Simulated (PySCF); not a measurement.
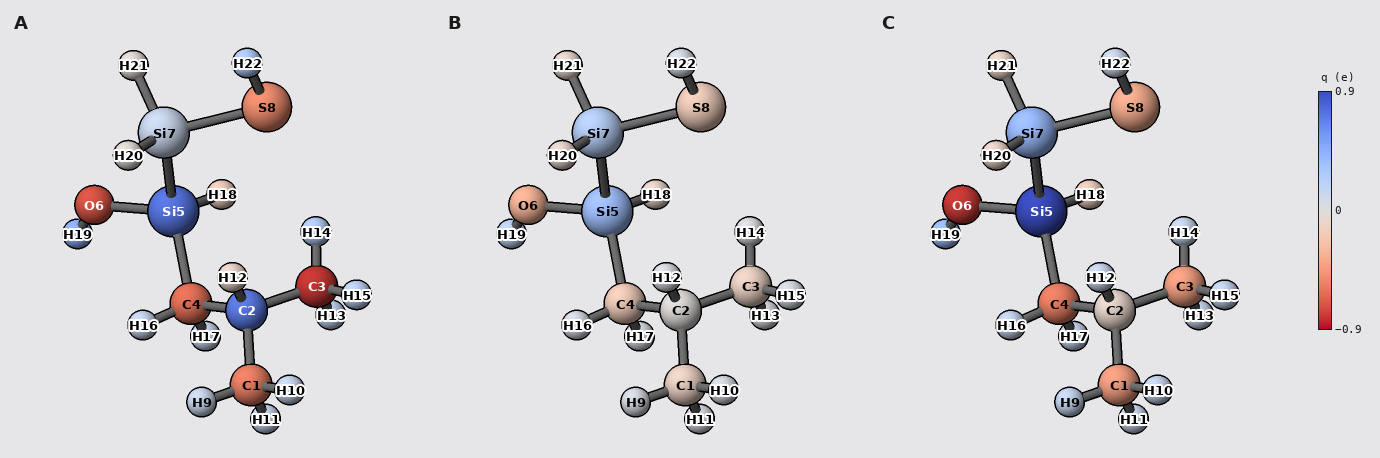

Atomic charges of one calculation by 3 schemes, on one colour scale. The computed structure is the end point of a GFN2-xTB optimisation. No frequency run is at hand to confirm it as a minimum. Method: PBE0/pcSseg-1 (PySCF 2.14.0).

> The schemes are ESP-fitted, Hirshfeld, IAO. Which panel shows which?

A ESP-fitted, B Hirshfeld, C IAO.

List the charges (e), one line for each set of equivalent atoms.

```
atom  ESP-fitted  Hirshfeld    IAO
  C1       −0.55      −0.12  −0.42
  C2        0.70      −0.02  −0.08
  C3       −0.80      −0.12  −0.41
  C4       −0.61      −0.16  −0.55
 Si5        0.72       0.34   0.89
  O6       −0.71      −0.31  −0.79
 Si7        0.11       0.22   0.37
  S8       −0.50      −0.16  −0.34
  H9        0.11       0.04   0.14
 H10        0.13       0.04   0.14
 H11        0.13       0.04   0.13
 H12       −0.09       0.03   0.12
 H13        0.17       0.04   0.13
 H14        0.24       0.03   0.13
 H15        0.19       0.04   0.14
 H16        0.13       0.04   0.14
 H17        0.13       0.04   0.14
 H18       −0.16      −0.09  −0.14
 H19        0.43       0.18   0.36
 H20       −0.03      −0.08  −0.10
 H21       −0.03      −0.07  −0.10
 H22        0.27       0.06   0.10
```

The geometry is semi-empirical. Around Si such bond lengths and angles can be off by a tenth of an ångström or more and by several degrees, and values that hang on the shape move with them.

Run time: the PBE0/pcSseg-1 NMR shielding run behind this (22 atoms in its input) took 98 s of wall time on one thread of Arm Neoverse N1, with a peak memory of 1.1 GiB. The host was shared with other jobs.
